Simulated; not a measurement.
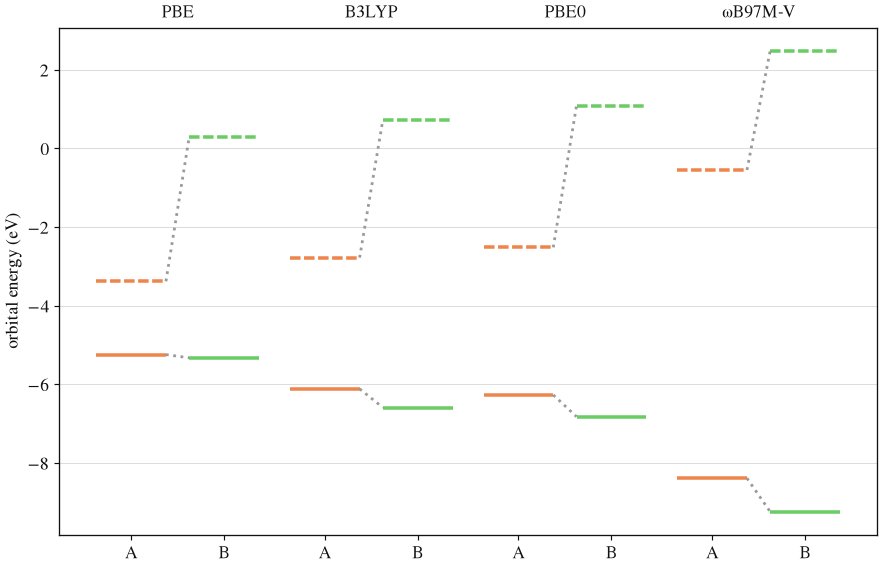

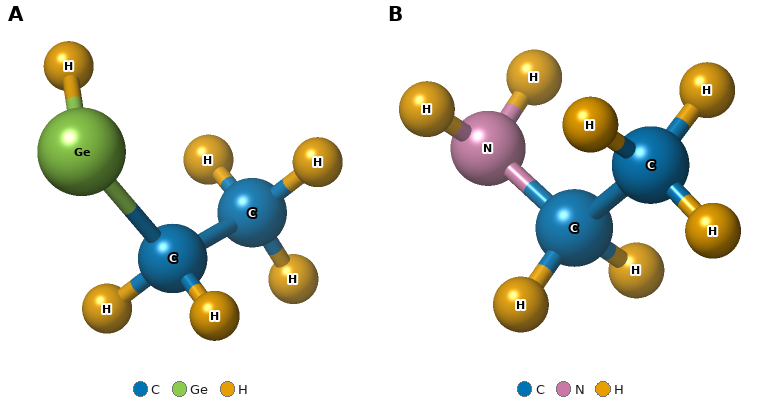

One change: A, C₂H₆Ge (SMILES C[CH2][GeH]), becomes B, C₂H₇N (SMILES CCN). GeH on C is replaced by NH₂. HOMO (solid) and LUMO (dashed) computed in def2-TZVPP at PBE0-D4/def2-TZVP geometries, both minima by their frequencies, gas phase. Empty levels above zero depend strongly on the basis.

### What does the change do to HOMO and LUMO?

PBE: the HOMO falls by 0.08 eV, the LUMO rises by 3.66 eV, and the separation goes from 1.86 to 5.61 eV. B3LYP: the HOMO falls by 0.47 eV, the LUMO rises by 3.50 eV, and the separation goes from 3.34 to 7.32 eV. PBE0: the HOMO falls by 0.55 eV, the LUMO rises by 3.61 eV, and the separation goes from 3.75 to 7.91 eV. ωB97M-V: the HOMO falls by 0.85 eV, the LUMO rises by 3.04 eV, and the separation goes from 7.84 to 11.73 eV.

### Do the functionals agree on the effect?

They agree on the direction for both levels; the HOMO shift lies between −0.85 and −0.08 eV and the LUMO shift between 3.04 and 3.66 eV, while the separations themselves differ by up to 6.1 eV between functionals.
